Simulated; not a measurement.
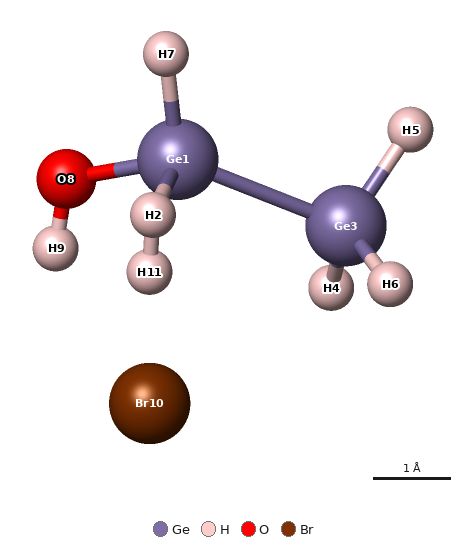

Fig. 1: The starting structure (ball-and-stick view, seen at a tilt; atoms are numbered from 1 in the order of the input). Sticks mark near contacts. Bond lengths as drawn: Ge–Ge 2.46 Å, Ge–H 1.52 to 1.87 Å, Ge–O 1.72 Å, H–H 0.82 Å and H–O 0.95 Å.

Molecular dynamics of Ge$_{2}$H$_{7}$BrO (part 1 of 5)

- system: Ge$_{2}$H$_{7}$BrO
- method: RHF/def2-SVP

It belongs to a series of runs on one base structure; here: dynamics from the highest image of the converged band. Figures and captions count atoms from 1; the log counts them from 0 in places.

## Log
```
Engine: dft, aarch64-unknown-linux-gnu
Functional definition: HF
  exchange = exact_x
  correlation = 0
1531 factors; integrals over basis functions are off by at most 5.1e-4 eV
mean field evaluation 1: about -185064.7860 eV, gradient 3.7e1 eV
mean field evaluation 2: about -185064.8256 eV, gradient 3.7e1 eV
mean field evaluation 4: about -185068.4035 eV, gradient 3.3e0 eV
mean field evaluation 8: about -185068.4479 eV, gradient 6.0e-2 eV
mean field -185068.44789764 eV, -6801.1400163389 hartree, gradient 2.6e-5 eV, S^2 0.000000; 0 other end points of the search recorded, 0 dependent functions left out
the calculation of the forces begins
reference -185068.44789764 eV, -6801.1400163389 hartree; 57, 57 occupied and 88, 88 virtual orbitals, 1531 factors
md step     0: t =     0.00 fs  T =   300.0 K  F+E_penalty+E_count = -185068.44789764 eV  E_kin = 0.349002 eV  conserved = -185068.09889565 eV  (34 SCF iters)
these checks for a lower state are left out or cut short: starts, cluster_reference, orbital_swaps, neighbouring_geometries, increment
1531 factors; integrals over basis functions are off by at most 5.2e-4 eV
mean field evaluation 16: about -185068.4441 eV, gradient 1.8e-4 eV
mean field -185068.44413998 eV, -6801.1398782473 hartree, gradient 1.0e-5 eV, S^2 0.000000; 0 other end points of the search recorded, 0 dependent functions left out
the calculation of the forces begins
reference -185068.44413998 eV, -6801.1398782473 hartree; 57, 57 occupied and 88, 88 virtual orbitals, 1531 factors
md step     1: t =     0.50 fs  T =   296.8 K  F+E_penalty+E_count = -185068.44413998 eV  E_kin = 0.345306 eV  conserved = -185068.09883420 eV  (34 SCF iters)
[... from here on the SCF iterations and repeated set-up lines of each step are left out, up to the last step ...]
md step     2: t =     1.00 fs  T =   287.7 K  F+E_penalty+E_count = -185068.43336671 eV  E_kin = 0.334675 eV  conserved = -185068.09869183 eV  (34 SCF iters)
md step     3: t =     1.50 fs  T =   274.4 K  F+E_penalty+E_count = -185068.41776945 eV  E_kin = 0.319245 eV  conserved = -185068.09852423 eV  (34 SCF iters)
md step     4: t =     2.00 fs  T =   259.2 K  F+E_penalty+E_count = -185068.39995995 eV  E_kin = 0.301573 eV  conserved = -185068.09838671 eV  (34 SCF iters)
md step     5: t =     2.50 fs  T =   244.0 K  F+E_penalty+E_count = -185068.38211803 eV  E_kin = 0.283809 eV  conserved = -185068.09830898 eV  (34 SCF iters)
md step     6: t =     3.00 fs  T =   229.7 K  F+E_penalty+E_count = -185068.36553701 eV  E_kin = 0.267254 eV  conserved = -185068.09828279 eV  (34 SCF iters)
md step     7: t =     3.50 fs  T =   217.0 K  F+E_penalty+E_count = -185068.35070206 eV  E_kin = 0.252419 eV  conserved = -185068.09828283 eV  (34 SCF iters)
md step     8: t =     4.00 fs  T =   205.8 K  F+E_penalty+E_count = -185068.33766830 eV  E_kin = 0.239382 eV  conserved = -185068.09828588 eV  (34 SCF iters)
md step     9: t =     4.50 fs  T =   196.1 K  F+E_penalty+E_count = -185068.32641405 eV  E_kin = 0.228129 eV  conserved = -185068.09828512 eV  (35 SCF iters)
md step    10: t =     5.00 fs  T =   188.0 K  F+E_penalty+E_count = -185068.31695601 eV  E_kin = 0.218668 eV  conserved = -185068.09828801 eV  (34 SCF iters)
md step    11: t =     5.50 fs  T =   181.3 K  F+E_penalty+E_count = -185068.30924613 eV  E_kin = 0.210940 eV  conserved = -185068.09830565 eV  (34 SCF iters)
md step    12: t =     6.00 fs  T =   175.9 K  F+E_penalty+E_count = -185068.30300500 eV  E_kin = 0.204661 eV  conserved = -185068.09834371 eV  (34 SCF iters)
md step    13: t =     6.50 fs  T =   171.3 K  F+E_penalty+E_count = -185068.29764017 eV  E_kin = 0.199243 eV  conserved = -185068.09839677 eV  (34 SCF iters)
md step    14: t =     7.00 fs  T =   166.7 K  F+E_penalty+E_count = -185068.29232572 eV  E_kin = 0.193874 eV  conserved = -185068.09845131 eV  (34 SCF iters)
md step    15: t =     7.50 fs  T =   161.4 K  F+E_penalty+E_count = -185068.28622465 eV  E_kin = 0.187737 eV  conserved = -185068.09848762 eV  (34 SCF iters)
md step    16: t =     8.00 fs  T =   155.0 K  F+E_penalty+E_count = -185068.27880124 eV  E_kin = 0.180316 eV  conserved = -185068.09848563 eV  (34 SCF iters)
md step    17: t =     8.50 fs  T =   147.6 K  F+E_penalty+E_count = -185068.27013321 eV  E_kin = 0.171701 eV  conserved = -185068.09843193 eV  (34 SCF iters)
md step    18: t =     9.00 fs  T =   139.9 K  F+E_penalty+E_count = -185068.26110802 eV  E_kin = 0.162779 eV  conserved = -185068.09832891 eV  (34 SCF iters)
md step    19: t =     9.50 fs  T =   133.4 K  F+E_penalty+E_count = -185068.25336896 eV  E_kin = 0.155170 eV  conserved = -185068.09819860 eV  (35 SCF iters)
md step    20: t =    10.00 fs  T =   129.7 K  F+E_penalty+E_count = -185068.24894903 eV  E_kin = 0.150871 eV  conserved = -185068.09807794 eV  (34 SCF iters)
md step    21: t =    10.50 fs  T =   130.4 K  F+E_penalty+E_count = -185068.24969301 eV  E_kin = 0.151693 eV  conserved = -185068.09800031 eV  (34 SCF iters)
md step    22: t =    11.00 fs  T =   136.5 K  F+E_penalty+E_count = -185068.25674410 eV  E_kin = 0.158766 eV  conserved = -185068.09797768 eV  (34 SCF iters)
md step    23: t =    11.50 fs  T =   148.2 K  F+E_penalty+E_count = -185068.27036471 eV  E_kin = 0.172368 eV  conserved = -185068.09799658 eV  (34 SCF iters)
md step    24: t =    12.00 fs  T =   165.1 K  F+E_penalty+E_count = -185068.29015052 eV  E_kin = 0.192121 eV  conserved = -185068.09802924 eV  (34 SCF iters)
md step    25: t =    12.50 fs  T =   186.9 K  F+E_penalty+E_count = -185068.31546146 eV  E_kin = 0.217409 eV  conserved = -185068.09805203 eV  (34 SCF iters)
md step    26: t =    13.00 fs  T =   213.0 K  F+E_penalty+E_count = -185068.34580538 eV  E_kin = 0.247752 eV  conserved = -185068.09805320 eV  (34 SCF iters)
md step    27: t =    13.50 fs  T =   243.3 K  F+E_penalty+E_count = -185068.38102913 eV  E_kin = 0.282994 eV  conserved = -185068.09803466 eV  (34 SCF iters)
md step    28: t =    14.00 fs  T =   277.9 K  F+E_penalty+E_count = -185068.42131018 eV  E_kin = 0.323305 eV  conserved = -185068.09800510 eV  (34 SCF iters)
md step    29: t =    14.50 fs  T =   317.2 K  F+E_penalty+E_count = -185068.46704183 eV  E_kin = 0.369066 eV  conserved = -185068.09797575 eV  (34 SCF iters)
md step    30: t =    15.00 fs  T =   361.7 K  F+E_penalty+E_count = -185068.51869222 eV  E_kin = 0.420733 eV  conserved = -185068.09795918 eV  (33 SCF iters)
md step    31: t =    15.50 fs  T =   411.5 K  F+E_penalty+E_count = -185068.57665754 eV  E_kin = 0.478681 eV  conserved = -185068.09797617 eV  (33 SCF iters)
md step    32: t =    16.00 fs  T =   466.7 K  F+E_penalty+E_count = -185068.64102263 eV  E_kin = 0.542954 eV  conserved = -185068.09806901 eV  (33 SCF iters)
md step    33: t =    16.50 fs  T =   526.7 K  F+E_penalty+E_count = -185068.71103493 eV  E_kin = 0.612720 eV  conserved = -185068.09831446 eV  (33 SCF iters)
md step    34: t =    17.00 fs  T =   589.0 K  F+E_penalty+E_count = -185068.78408146 eV  E_kin = 0.685254 eV  conserved = -185068.09882714 eV  (33 SCF iters)
md step    35: t =    17.50 fs  T =   648.5 K  F+E_penalty+E_count = -185068.85418486 eV  E_kin = 0.754479 eV  conserved = -185068.09970614 eV  (33 SCF iters)
md step    36: t =    18.00 fs  T =   696.2 K  F+E_penalty+E_count = -185068.91080180 eV  E_kin = 0.809899 eV  conserved = -185068.10090286 eV  (33 SCF iters)
md step    37: t =    18.50 fs  T =   720.2 K  F+E_penalty+E_count = -185068.93984536 eV  E_kin = 0.837800 eV  conserved = -185068.10204517 eV  (33 SCF iters)
md step    38: t =    19.00 fs  T =   710.9 K  F+E_penalty+E_count = -185068.92937830 eV  E_kin = 0.826994 eV  conserved = -185068.10238447 eV  (33 SCF iters)
md step    39: t =    19.50 fs  T =   669.7 K  F+E_penalty+E_count = -185068.88030486 eV  E_kin = 0.779132 eV  conserved = -185068.10117310 eV  (33 SCF iters)
md step    40: t =    20.00 fs  T =   616.8 K  F+E_penalty+E_count = -185068.81612484 eV  E_kin = 0.717597 eV  conserved = -185068.09852739 eV  (35 SCF iters)
md step    41: t =    20.50 fs  T =   587.5 K  F+E_penalty+E_count = -185068.77951195 eV  E_kin = 0.683499 eV  conserved = -185068.09601310 eV  (33 SCF iters)
md step    42: t =    21.00 fs  T =   613.1 K  F+E_penalty+E_count = -185068.80886692 eV  E_kin = 0.713228 eV  conserved = -185068.09563929 eV  (33 SCF iters)
md step    43: t =    21.50 fs  T =   698.1 K  F+E_penalty+E_count = -185068.90990101 eV  E_kin = 0.812106 eV  conserved = -185068.09779463 eV  (34 SCF iters)
md step    44: t =    22.00 fs  T =   816.1 K  F+E_penalty+E_count = -185069.05026754 eV  E_kin = 0.949449 eV  conserved = -185068.10081870 eV  (34 SCF iters)
md step    45: t =    22.50 fs  T =   928.5 K  F+E_penalty+E_count = -185069.18298322 eV  E_kin = 1.080165 eV  conserved = -185068.10281831 eV  (32 SCF iters)
md step    46: t =    23.00 fs  T =  1006.7 K  F+E_penalty+E_count = -185069.27430308 eV  E_kin = 1.171128 eV  conserved = -185068.10317480 eV  (33 SCF iters)
md step    47: t =    23.50 fs  T =  1041.9 K  F+E_penalty+E_count = -185069.31442607 eV  E_kin = 1.212053 eV  conserved = -185068.10237331 eV  (34 SCF iters)
md step    48: t =    24.00 fs  T =  1040.7 K  F+E_penalty+E_count = -185069.31180185 eV  E_kin = 1.210639 eV  conserved = -185068.10116238 eV  (34 SCF iters)
md step    49: t =    24.50 fs  T =  1016.4 K  F+E_penalty+E_count = -185069.28250132 eV  E_kin = 1.182462 eV  conserved = -185068.10003971 eV  (34 SCF iters)
md step    50: t =    25.00 fs  T =   982.7 K  F+E_penalty+E_count = -185069.24246960 eV  E_kin = 1.143269 eV  conserved = -185068.09920094 eV  (34 SCF iters)
md step    51: t =    25.50 fs  T =   950.2 K  F+E_penalty+E_count = -185069.20410996 eV  E_kin = 1.105454 eV  conserved = -185068.09865606 eV  (34 SCF iters)
md step    52: t =    26.00 fs  T =   926.1 K  F+E_penalty+E_count = -185069.17570395 eV  E_kin = 1.077354 eV  conserved = -185068.09834965 eV  (34 SCF iters)
md step    53: t =    26.50 fs  T =   914.4 K  F+E_penalty+E_count = -185069.16197077 eV  E_kin = 1.063750 eV  conserved = -185068.09822066 eV  (34 SCF iters)
md step    54: t =    27.00 fs  T =   916.9 K  F+E_penalty+E_count = -185069.16488575 eV  E_kin = 1.066675 eV  conserved = -185068.09821034 eV  (34 SCF iters)
md step    55: t =    27.50 fs  T =   933.7 K  F+E_penalty+E_count = -185069.18451389 eV  E_kin = 1.086237 eV  conserved = -185068.09827718 eV  (34 SCF iters)
md step    56: t =    28.00 fs  T =   963.8 K  F+E_penalty+E_count = -185069.21965002 eV  E_kin = 1.121235 eV  conserved = -185068.09841479 eV  (34 SCF iters)
md step    57: t =    28.50 fs  T =  1005.1 K  F+E_penalty+E_count = -185069.26795619 eV  E_kin = 1.169287 eV  conserved = -185068.09866904 eV  (34 SCF iters)
md step    58: t =    29.00 fs  T =  1054.1 K  F+E_penalty+E_count = -185069.32535194 eV  E_kin = 1.226226 eV  conserved = -185068.09912627 eV  (34 SCF iters)
md step    59: t =    29.50 fs  T =  1104.5 K  F+E_penalty+E_count = -185069.38482073 eV  E_kin = 1.284947 eV  conserved = -185068.09987411 eV  (34 SCF iters)
md step    60: t =    30.00 fs  T =  1147.0 K  F+E_penalty+E_count = -185069.43530612 eV  E_kin = 1.334388 eV  conserved = -185068.10091823 eV  (35 SCF iters)
md step    61: t =    30.50 fs  T =  1168.9 K  F+E_penalty+E_count = -185069.46193294 eV  E_kin = 1.359861 eV  conserved = -185068.10207243 eV  (35 SCF iters)
md step    62: t =    31.00 fs  T =  1157.3 K  F+E_penalty+E_count = -185069.44915735 eV  E_kin = 1.346289 eV  conserved = -185068.10286845 eV  (33 SCF iters)
md step    63: t =    31.50 fs  T =  1105.0 K  F+E_penalty+E_count = -185069.38806732 eV  E_kin = 1.285477 eV  conserved = -185068.10259025 eV  (33 SCF iters)
md step    64: t =    32.00 fs  T =  1019.5 K  F+E_penalty+E_count = -185069.28670806 eV  E_kin = 1.186011 eV  conserved = -185068.10069694 eV  (33 SCF iters)
md step    65: t =    32.50 fs  T =   927.7 K  F+E_penalty+E_count = -185069.17685866 eV  E_kin = 1.079252 eV  conserved = -185068.09760625 eV  (34 SCF iters)
md step    66: t =    33.00 fs  T =   869.3 K  F+E_penalty+E_count = -185069.10633284 eV  E_kin = 1.011270 eV  conserved = -185068.09506266 eV  (34 SCF iters)
md step    67: t =    33.50 fs  T =   875.2 K  F+E_penalty+E_count = -185069.11308388 eV  E_kin = 1.018107 eV  conserved = -185068.09497722 eV  (34 SCF iters)
md step    68: t =    34.00 fs  T =   946.1 K  F+E_penalty+E_count = -185069.19819855 eV  E_kin = 1.100693 eV  conserved = -185068.09750576 eV  (35 SCF iters)
md step    69: t =    34.50 fs  T =  1051.1 K  F+E_penalty+E_count = -185069.32371458 eV  E_kin = 1.222829 eV  conserved = -185068.10088555 eV  (33 SCF iters)
md step    70: t =    35.00 fs  T =  1146.9 K  F+E_penalty+E_count = -185069.43747926 eV  E_kin = 1.334235 eV  conserved = -185068.10324473 eV  (33 SCF iters)
md step    71: t =    35.50 fs  T =  1200.7 K  F+E_penalty+E_count = -185069.50077522 eV  E_kin = 1.396843 eV  conserved = -185068.10393234 eV  (33 SCF iters)
md step    72: t =    36.00 fs  T =  1200.1 K  F+E_penalty+E_count = -185069.49943996 eV  E_kin = 1.396124 eV  conserved = -185068.10331574 eV  (33 SCF iters)
md step    73: t =    36.50 fs  T =  1149.9 K  F+E_penalty+E_count = -185069.43979305 eV  E_kin = 1.337758 eV  conserved = -185068.10203501 eV  (34 SCF iters)
md step    74: t =    37.00 fs  T =  1065.0 K  F+E_penalty+E_count = -185069.33952413 eV  E_kin = 1.238950 eV  conserved = -185068.10057438 eV  (34 SCF iters)
md step    75: t =    37.50 fs  T =   963.6 K  F+E_penalty+E_count = -185069.22018175 eV  E_kin = 1.120978 eV  conserved = -185068.09920347 eV  (34 SCF iters)
md step    76: t =    38.00 fs  T =   863.5 K  F+E_penalty+E_count = -185069.10264020 eV  E_kin = 1.004575 eV  conserved = -185068.09806494 eV  (34 SCF iters)
md step    77: t =    38.50 fs  T =   779.9 K  F+E_penalty+E_count = -185069.00455288 eV  E_kin = 0.907313 eV  conserved = -185068.09724031 eV  (34 SCF iters)
md step    78: t =    39.00 fs  T =   723.8 K  F+E_penalty+E_count = -185068.93879988 eV  E_kin = 0.842014 eV  conserved = -185068.09678579 eV  (34 SCF iters)
md step    79: t =    39.50 fs  T =   701.3 K  F+E_penalty+E_count = -185068.91254453 eV  E_kin = 0.815835 eV  conserved = -185068.09670981 eV  (34 SCF iters)
md step    80: t =    40.00 fs  T =   713.5 K  F+E_penalty+E_count = -185068.92706376 eV  E_kin = 0.830100 eV  conserved = -185068.09696359 eV  (33 SCF iters)
md step    81: t =    40.50 fs  T =   757.2 K  F+E_penalty+E_count = -185068.97840988 eV  E_kin = 0.880928 eV  conserved = -185068.09748231 eV  (34 SCF iters)
md step    82: t =    41.00 fs  T =   825.4 K  F+E_penalty+E_count = -185069.05845058 eV  E_kin = 0.960241 eV  conserved = -185068.09820977 eV  (30 SCF iters)
md step    83: t =    41.50 fs  T =   908.2 K  F+E_penalty+E_count = -185069.15569713 eV  E_kin = 1.056553 eV  conserved = -185068.09914410 eV  (33 SCF iters)
md step    84: t =    42.00 fs  T =   993.0 K  F+E_penalty+E_count = -185069.25549362 eV  E_kin = 1.155193 eV  conserved = -185068.10030083 eV  (33 SCF iters)
md step    85: t =    42.50 fs  T =  1064.6 K  F+E_penalty+E_count = -185069.34006489 eV  E_kin = 1.238437 eV  conserved = -185068.10162837 eV  (32 SCF iters)
md step    86: t =    43.00 fs  T =  1106.2 K  F+E_penalty+E_count = -185069.38972732 eV  E_kin = 1.286842 eV  conserved = -185068.10288511 eV  (31 SCF iters)
md step    87: t =    43.50 fs  T =  1103.2 K  F+E_penalty+E_count = -185069.38697482 eV  E_kin = 1.283419 eV  conserved = -185068.10355578 eV  (31 SCF iters)
md step    88: t =    44.00 fs  T =  1050.0 K  F+E_penalty+E_count = -185069.32441533 eV  E_kin = 1.221468 eV  conserved = -185068.10294736 eV  (30 SCF iters)
md step    89: t =    44.50 fs  T =   957.6 K  F+E_penalty+E_count = -185069.21465961 eV  E_kin = 1.113998 eV  conserved = -185068.10066144 eV  (31 SCF iters)
md step    90: t =    45.00 fs  T =   857.5 K  F+E_penalty+E_count = -185069.09491550 eV  E_kin = 0.997569 eV  conserved = -185068.09734614 eV  (28 SCF iters)
md step    91: t =    45.50 fs  T =   791.8 K  F+E_penalty+E_count = -185069.01599590 eV  E_kin = 0.921122 eV  conserved = -185068.09487401 eV  (27 SCF iters)
md step    92: t =    46.00 fs  T =   790.7 K  F+E_penalty+E_count = -185069.01481869 eV  E_kin = 0.919838 eV  conserved = -185068.09498079 eV  (27 SCF iters)
md step    93: t =    46.50 fs  T =   853.1 K  F+E_penalty+E_count = -185069.08994432 eV  E_kin = 0.992443 eV  conserved = -185068.09750123 eV  (34 SCF iters)
md step    94: t =    47.00 fs  T =   948.4 K  F+E_penalty+E_count = -185069.20383544 eV  E_kin = 1.103268 eV  conserved = -185068.10056788 eV  (34 SCF iters)
md step    95: t =    47.50 fs  T =  1037.3 K  F+E_penalty+E_count = -185069.30921501 eV  E_kin = 1.206733 eV  conserved = -185068.10248186 eV  (34 SCF iters)
md step    96: t =    48.00 fs  T =  1092.9 K  F+E_penalty+E_count = -185069.37428342 eV  E_kin = 1.271464 eV  conserved = -185068.10281944 eV  (34 SCF iters)
md step    97: t =    48.50 fs  T =  1107.5 K  F+E_penalty+E_count = -185069.39046921 eV  E_kin = 1.288390 eV  conserved = -185068.10207926 eV  (34 SCF iters)
md step    98: t =    49.00 fs  T =  1087.6 K  F+E_penalty+E_count = -185069.36623936 eV  E_kin = 1.265292 eV  conserved = -185068.10094728 eV  (34 SCF iters)
md step    99: t =    49.50 fs  T =  1046.4 K  F+E_penalty+E_count = -185069.31720449 eV  E_kin = 1.217306 eV  conserved = -185068.09989897 eV  (34 SCF iters)
md step   100: t =    50.00 fs  T =   996.8 K  F+E_penalty+E_count = -185069.25873255 eV  E_kin = 1.159588 eV  conserved = -185068.09914471 eV  (34 SCF iters)
md step   101: t =    50.50 fs  T =   948.8 K  F+E_penalty+E_count = -185069.20242873 eV  E_kin = 1.103741 eV  conserved = -185068.09868738 eV  (35 SCF iters)
md step   102: t =    51.00 fs  T =   908.9 K  F+E_penalty+E_count = -185069.15574233 eV  E_kin = 1.057323 eV  conserved = -185068.09841923 eV  (34 SCF iters)
md step   103: t =    51.50 fs  T =   881.2 K  F+E_penalty+E_count = -185069.12336906 eV  E_kin = 1.025161 eV  conserved = -185068.09820765 eV  (34 SCF iters)
md step   104: t =    52.00 fs  T =   869.2 K  F+E_penalty+E_count = -185069.10910398 eV  E_kin = 1.011135 eV  conserved = -185068.09796875 eV  (34 SCF iters)
md step   105: t =    52.50 fs  T =   876.2 K  F+E_penalty+E_count = -185069.11698666 eV  E_kin = 1.019267 eV  conserved = -185068.09772013 eV  (34 SCF iters)
md step   106: t =    53.00 fs  T =   905.5 K  F+E_penalty+E_count = -185069.15098965 eV  E_kin = 1.053412 eV  conserved = -185068.09757809 eV  (35 SCF iters)
md step   107: t =    53.50 fs  T =   958.8 K  F+E_penalty+E_count = -185069.21318713 eV  E_kin = 1.115453 eV  conserved = -185068.09773437 eV  (34 SCF iters)
md step   108: t =    54.00 fs  T =  1033.7 K  F+E_penalty+E_count = -185069.30094124 eV  E_kin = 1.202569 eV  conserved = -185068.09837193 eV  (34 SCF iters)
md step   109: t =    54.50 fs  T =  1121.6 K  F+E_penalty+E_count = -185069.40431981 eV  E_kin = 1.304753 eV  conserved = -185068.09956724 eV  (34 SCF iters)
md step   110: t =    55.00 fs  T =  1206.9 K  F+E_penalty+E_count = -185069.50525476 eV  E_kin = 1.404067 eV  conserved = -185068.10118802 eV  (34 SCF iters)
md step   111: t =    55.50 fs  T =  1269.7 K  F+E_penalty+E_count = -185069.57994672 eV  E_kin = 1.477130 eV  conserved = -185068.10281671 eV  (32 SCF iters)
md step   112: t =    56.00 fs  T =  1291.0 K  F+E_penalty+E_count = -185069.60557155 eV  E_kin = 1.501829 eV  conserved = -185068.10374227 eV  (32 SCF iters)
md step   113: t =    56.50 fs  T =  1261.8 K  F+E_penalty+E_count = -185069.57106285 eV  E_kin = 1.467896 eV  conserved = -185068.10316716 eV  (32 SCF iters)
md step   114: t =    57.00 fs  T =  1192.8 K  F+E_penalty+E_count = -185069.48838784 eV  E_kin = 1.387591 eV  conserved = -185068.10079644 eV  (28 SCF iters)
md step   115: t =    57.50 fs  T =  1115.6 K  F+E_penalty+E_count = -185069.39545574 eV  E_kin = 1.297866 eV  conserved = -185068.09758935 eV  (27 SCF iters)
md step   116: t =    58.00 fs  T =  1070.4 K  F+E_penalty+E_count = -185069.34080775 eV  E_kin = 1.245196 eV  conserved = -185068.09561200 eV  (27 SCF iters)
md step   117: t =    58.50 fs  T =  1080.8 K  F+E_penalty+E_count = -185069.35365855 eV  E_kin = 1.257317 eV  conserved = -185068.09634114 eV  (27 SCF iters)
md step   118: t =    59.00 fs  T =  1138.2 K  F+E_penalty+E_count = -185069.42319602 eV  E_kin = 1.324086 eV  conserved = -185068.09910998 eV  (27 SCF iters)
```

A run of the calculation behind this (11 atoms in its input) took 6.8 min (wall time) on 4 threads of Arm Neoverse V2, with a peak memory of 0.47 GiB. The command was `dft run input.yaml --threads 4 --pin off --max-ram 5120MiB --backend cpu --events-out ev --progress --plain --runs-dir out`. The host was shared with other jobs. The program was a development build.
